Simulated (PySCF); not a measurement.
C5H8GeO2

Input file:

```
{"job": {"kind": "uv", "xc": "PBE0", "basis": "def2-SVPD", "nstates": 8, "ntriplets": 3}, "charge": 0, "multiplicity": 1}
O     -3.200767     0.623186     0.802359
C     -2.165343     0.167533     0.412014
C     -1.779485    -1.182685    -0.197553
C     -0.393899    -0.599238    -0.460250
C      0.214799    -0.214679     0.837207
O      1.514231     0.214149     0.928956
Ge     2.589331     0.765913    -0.348618
C     -0.807067     0.717673     0.189512
H     -1.820834    -2.049506     0.460950
H     -2.359676    -1.386336    -1.095678
H      0.190397    -0.742203    -1.355800
H     -0.068598    -0.745505     1.742356
H      2.949552    -0.388915    -1.243076
H      3.725376     1.233697     0.485214
H      1.937841     1.854988    -1.154408
H     -0.533457     1.740872    -0.014595
```

Command:

```sh
OMP_NUM_THREADS=1 python probes_run.py task.json out
```

Geometry: GFN2-xTB.

Computed with PySCF, PBE0/def2-SVPD, SCF density, gas phase.

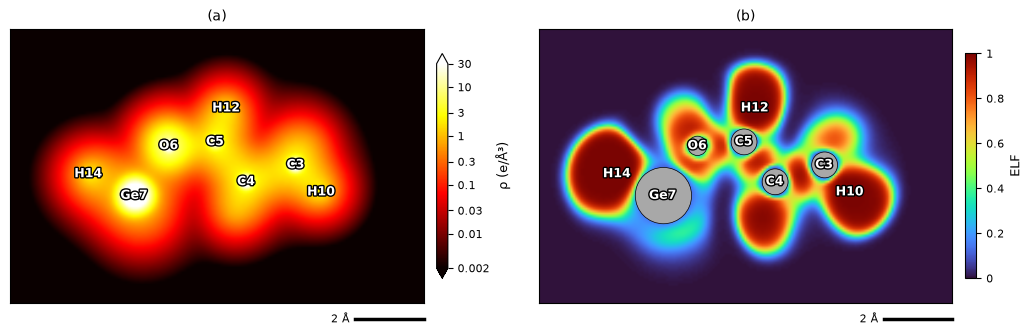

Figure 1. (a) total electron density; (b) electron localisation function on the plane of atoms O6, Ge7 and H14. Grey discs cover the atomic cores in the ELF map.

**Interpret the plot.**

The section cuts through C, O, Ge and H sites.
C–C (1.48 Å): ρ is about 1.7 e/Å³ halfway; the ELF peaks at about 0.90 between the atoms: a covalent bond.
Ge–O (1.76 Å): ρ is about 0.97 e/Å³ halfway; the ELF peaks at about 0.85 in the valence shell of O, 0.6 Å from its nucleus, and is about 0.30 at the midpoint.
C–H (1.09 Å): the density is about 1.9 e/Å³ at the midpoint; the ELF climbs to about 1 towards the hydrogen, as it does in any bond to H; a covalent bond by its length.
C–O (1.37 Å): the density is about 2.2 e/Å³ at the midpoint, with its minimum of 1.9 e/Å³ about 0.5 Å from C; the ELF peaks at about 0.90 between the atoms: a shared but strongly polarised pair.
C–C (1.53 Å): the density is about 1.6 e/Å³ at the midpoint; the ELF peaks at about 0.95 between the atoms (a covalent bond).
The ELF also peaks beside O6, away from the bonds: lone-pair regions.

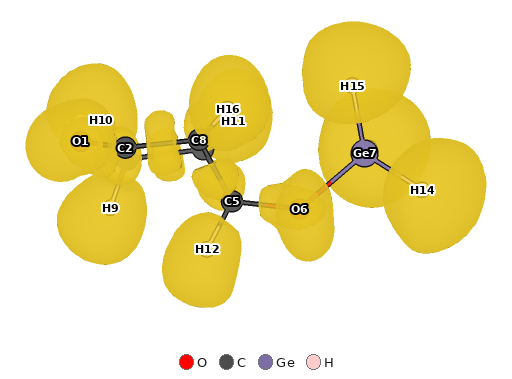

Figure 2. Isosurface of the ELF at 0.75 (yellow), seen from one side. Core shells and regions of very low density are left out.

**Where are the electrons localised?**

The ELF exceeds this value in six regions between bonded C–C atoms (shared pairs), eight regions around hydrogen nuclei and two regions on O in which the atom's valence shell and bonds are merged.


C–O (1.20 Å): the ELF peaks at about 0.85 between the atoms (a short, multiple covalent bond).

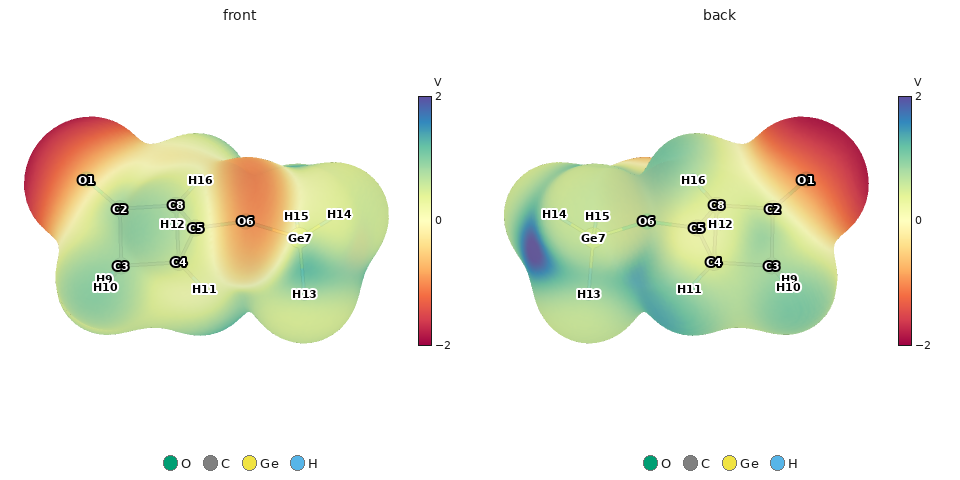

Figure 3. The molecular electrostatic potential painted on the density surface at 0.002 e/bohr³, seen from the front and from behind; red is negative and blue positive.

**Describe the electrostatic potential map.**

The most negative region (about −1.8 V) lies over O1, the most positive (about +1.9 V) over Ge7. O1 is a likely acceptor of a hydrogen bond.

Timing: the TDDFT PBE0/def2-SVPD run behind this (16 atoms in its input) took 2.1 min on one thread of Arm Neoverse N1, with a peak memory of 0.98 GiB. The host was shared with other jobs.
